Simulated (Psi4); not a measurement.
# Run report: B$_{2}$NH$_{4}$, property calculation

System: B$_{2}$NH$_{4}$, multiplicity 2, SMILES B[N]B.
Method: wB97X-D/aug-pcseg-0, UKS, IEF-PCM solvent chloroform (Psi4 1.11).

The geometry comes from this level: PBE0-D4/def2-TZVP.

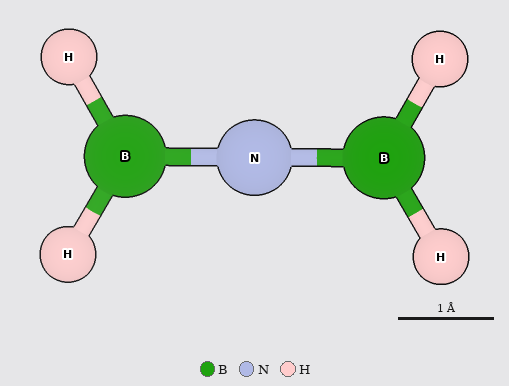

*The structure as given in the input (ball-and-stick view, seen on its broad side).*

Bond lengths as drawn: B–H 1.20 Å and B–N 1.36 Å.

## What the run reported

```csv
quantity,value
outcome,refused by the program
hardware,"1 thread of Intel Xeon (Emerald Rapids), 16 GiB of memory available, shared host"
```

## What went wrong

Some settings of this run were drawn to be unusual or wrong (method set to pbe1pbe (from wB97X-D)). The program refused the input: “Method=pbe1pbe is not available for any derivative level.”

## The input (input.inp)
```
memory 1600 mb

molecule {
  0 2
  B     -1.116900     0.208400    -0.746200
  N      0.009000    -0.016800    -0.009000
  B      1.134500    -0.230000     0.732300
  H     -1.409700    -0.541000    -1.640600
  H     -1.814200     1.157300    -0.499400
  H      1.422300     0.533400     1.616700
  H      1.836300    -1.179100     0.500500
  symmetry c1
}

set {
  basis aug-pcseg-0
  reference uks
  scf_type df
  pcm true
}

pcm = {
  Units = Angstrom
  Medium {
    SolverType = IEFPCM
    Solvent = Chloroform
  }
  Cavity {
    Type = GePol
    RadiiSet = UFF
    Scaling = False
    Area = 0.3
    Mode = Implicit
  }
}

result, w = energy("pbe1pbe", return_wfn=True)
oeprop(w, "NO_OCCUPATIONS", "MBIS_CHARGES")
```

Run as:
```bash
psi4 -i input.inp -o input.out -n 1
```

## Log
```
Psi4 1.11 release

psi4.driver.p4util.exceptions.MissingMethodError: Method=pbe1pbe is not available for any derivative level.

Printing out the relevant lines from the Psithon --> Python processed input file:
    core.set_global_option("PCM", "true")
    parsedFile = os.path.join(os.getcwd(), '@pcmsolver.3754.d73a78a5')
    with open(parsedFile, 'w') as tmp:
        tmp.write('\n'.join(['SECT toplevel 4 False', 'TAG F KW 2', 'STR UNITS 1 True', 'ANGSTROM', 'INT CODATA 1 False', '2010', 'SECT MEDIUM 1 True', 'TAG F KW 8', 'STR SOLVERTYPE 1 True', 'IEFPCM', 'STR SOLVENT 1 True', 'CHLOROFORM', 'BOOL NONEQUILIBRIUM 1 False', 'False', 'BOOL MATRIXSYMM 1 False', 'True', 'DBL CORRECTION 1 False', '0.0', 'STR DIAGONALINTEGRATOR 1 False', 'COLLOCATION', 'DBL DIAGONALSCALING 1 False', '1.07', 'DBL PROBERADIUS 1 False', '1.8897261245650618', 'SECT GREEN 1 False', 'TAG F KW 13', 'STR TYPE 1 False', 'VACUUM', 'STR DER 1 False', 'DERIVATIVE', 'DBL EPS 1 False', '1.0', 'DBL EPSDYN 1 False', '1.0', 'STR PROFILE 1 False', 'LOG', 'DBL EPS1 1 False', '1.0', 'DBL EPSDYN1 1 False', '1.0', 'DBL EPS2 1 False', '1.0', 'DBL EPSDYN2 1 False', '1.0', 'DBL CENTER 1 False', '188.9726124565062', 'DBL WIDTH 1 False', '9.44863062282531', 'DBL_ARRAY INTERFACEORIGIN 3 False', '0.0', '0.0', '0.0', 'INT MAXL 1 False', '50', 'SECT GREEN 0 False', 'TAG F KW 13', 'STR TYPE 1 False', 'VACUUM', 'STR DER 1 False', 'DERIVATIVE', 'DBL EPS 1 False', '1.0', 'DBL EPSDYN 1 False', '1.0', 'STR PROFILE 1 False', 'LOG', 'DBL EPS1 1 False', '1.0', 'DBL EPSDYN1 1 False', '1.0', 'DBL EPS2 1 False', '1.0', 'DBL EPSDYN2 1 False', '1.0', 'DBL CENTER 1 False', '188.9726124565062', 'DBL WIDTH 1 False', '9.44863062282531', 'DBL_ARRAY INTERFACEORIGIN 3 False', '0.0', '0.0', '0.0', 'INT MAXL 1 False', '50', 'SECT CAVITY 0 True', 'TAG F KW 10', 'STR TYPE 1 True', 'GEPOL', 'STR RADIISET 1 True', 'UFF', 'BOOL SCALING 1 True', 'False', 'DBL AREA 1 True', '1.0713194477591061', 'STR MODE 1 True', 'IMPLICIT', 'STR NPZFILE 1 False', '', 'DBL MINRADIUS 1 False', '100.0', 'INT_ARRAY ATOMS 0 False', 'DBL_ARRAY RADII 0 False', 'DBL_ARRAY SPHERES 0 False', 'SECT MOLECULE 0 False', 'TAG F KW 2', 'DBL_ARRAY GEOMETRY 0 False', 'BOOL MEP 1 False', 'True', 'SECT CHARGEDISTRIBUTION 0 False', 'TAG F KW 2', 'DBL_ARRAY MONOPOLES 0 False', 'DBL_ARRAY DIPOLES 0 False']))
    core.set_local_option('PCM', 'PCMSOLVER_PARSED_FNAME', '@pcmsolver.3754.d73a78a5')
--> result, w = energy("pbe1pbe", return_wfn=True)
    oeprop(w, "NO_OCCUPATIONS", "MBIS_CHARGES")

!------------------------------------------------------------!
!                                                            !
!  Method=pbe1pbe is not available for any derivative level. !
!                                                            !
!------------------------------------------------------------!

    Psi4 run time: 0:00:00.17
```

The Psi4 run behind this (7 atoms in its input) lasted 1.1 s of wall time on one thread of Intel Xeon Platinum 8559C (Emerald Rapids). The machine was shared with other jobs, which can slow a run.
